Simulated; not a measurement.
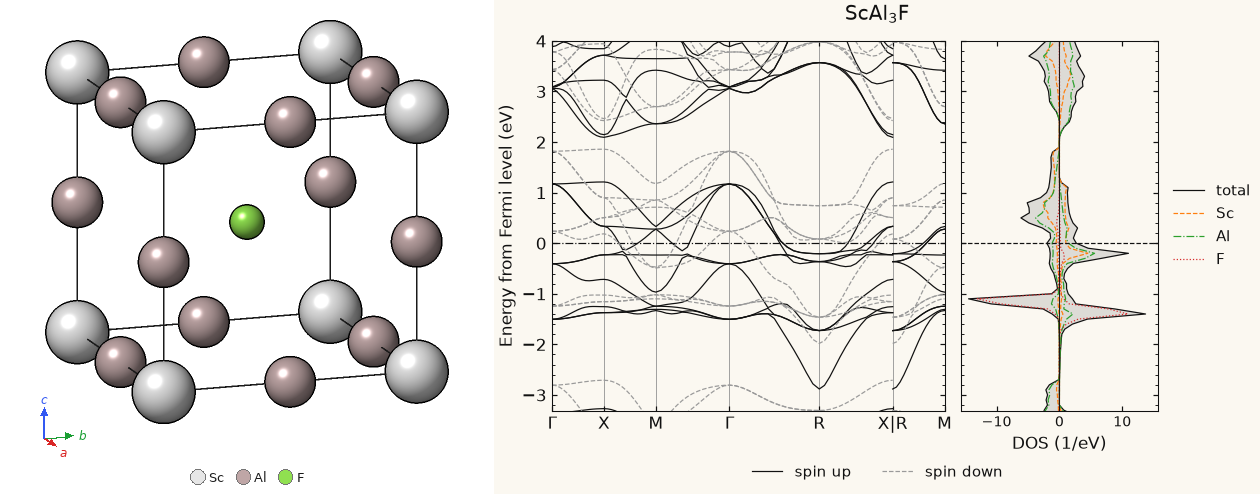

Band structure and density of states, beside the structure. Energies are counted from the Fermi level. The partial curves are projected on Löwdin-orthogonalised atomic shells. Spin-down states are drawn negative.

Input of the run:

```
crystal:
  lattice:
    - [5.4934419983, 0.0, 0.0]
    - [0.0, 5.4934419983, 0.0]
    - [0.0, 0.0, 5.4934419983]
  atoms:
    - { symbol: Sc, position: [0.0, 0.0, 0.0], spin: 0.76 }
    - { symbol: Al, position: [0.0, 0.0, 0.5], spin: 0.2 }
    - { symbol: Al, position: [0.5, 0.0, 0.0], spin: 0.2 }
    - { symbol: Al, position: [0.0, 0.5, 0.0], spin: 0.2 }
    - { symbol: F, position: [0.5, 0.5, 0.5], spin: 0.15 }
basis:
  ecutwfc: 420
kpoints:
  mp_grid: { grid: [8, 8, 8] }
  band_path:
    path:
      - [[0.0, 0.0, 0.0], [0.0, 0.5, 0.0], [0.5, 0.5, 0.0], [0.0, 0.0, 0.0], [0.5, 0.5, 0.5], [0.0, 0.5, 0.0]]
      - [[0.5, 0.5, 0.5], [0.5, 0.5, 0.0]]
    npoints: 14
hamiltonian:
  xc: pbe
scf:
  occupations: { method: gaussian, width: 0.1 }
  n_extra_bands: 12
output:
  forces: true
  stress: true
  eigenvalues: true
  populations: true
  dos: { projected: true, de: 0.02, nscf_kmesh: { grid: [10, 10, 10] } }
  bader: true
  write_density: true
  write_potential: true
  elf: true
  volumetric_format: npy
magnetization:
  spin_polarized: true
checkpoint:
  read: start.run
  write: ck
  compress: false
  write_wavefunctions: false
  write_every: 100000
```

Run as:
```bash
dft run input.yaml --threads 1 --pin off --max-ram 2560MiB --backend cpu --events-out ev --progress --plain --runs-dir out
```

Is there a gap at the Fermi level?

A metal: 3 spin-up and 2 spin-down bands cross the Fermi level along this path.

Which levels at M lie nearest to the Fermi level?

At M the nearest levels lie 0.23 eV below and 0.28 eV above the Fermi level.

What do the unequal spin channels mean for the moment?

The two spin channels differ: the cell has a net moment of 2.7 μB, with spin up in the majority.

What is the density of states at the Fermi level?

The density of states at the Fermi level isn't well fixed here: it changes fast, and within 0.3 eV it runs from 3.6 to 12 per eV and cell.

The structure is an invented one, so it need not be a known or stable phase.

The run behind this (5 atoms in its input, 2 SCF iterations) took 2 min of wall time on one thread of Intel Xeon at 2.7 GHz, with a peak memory of 0.63 GiB. The host was shared, and the program was a development build.
